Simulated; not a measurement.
# Relaxation around Al on the C site in C

Al on the C site in C, a crystal with space group Fd3̄m: charge state −1, in a supercell of 128 atoms. The atoms were relaxed with PBEsol.

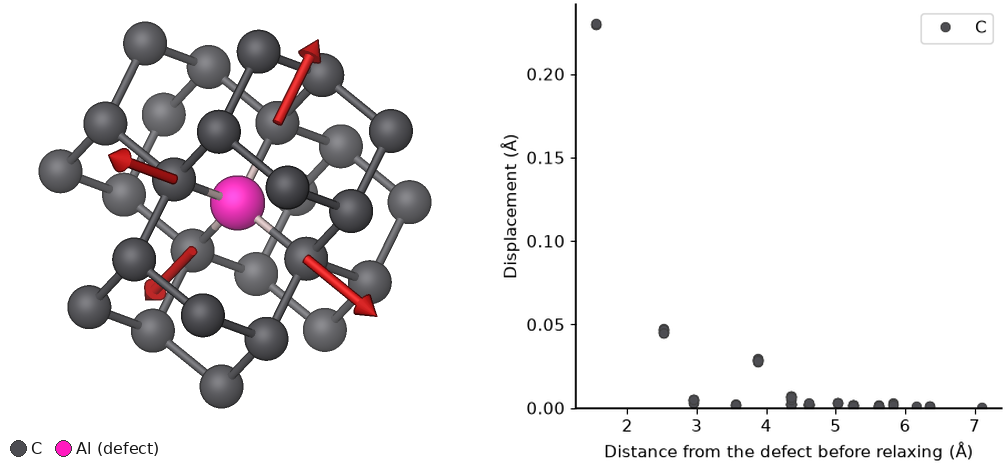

Left: the surroundings of the defect before relaxing, with arrows 7 times as long as the displacements. Right: how far each other atom moves.

The nearest neighbours of the Al atom are four C. Their distance from it grows from 1.54 to 1.77 Å on average. The largest displacement of another atom is 0.23 Å; beyond 5.0 Å, half the shortest distance between a defect and its periodic image, no atom moves by more than 0.01 Å.

The run (relaxation of atoms, PBEsol, AlC127, 128 atoms, charge -1, k-mesh 1×1×1, cutoff 420 eV) took 1.7 min on 4 threads of Arm Neoverse V1, shared host.
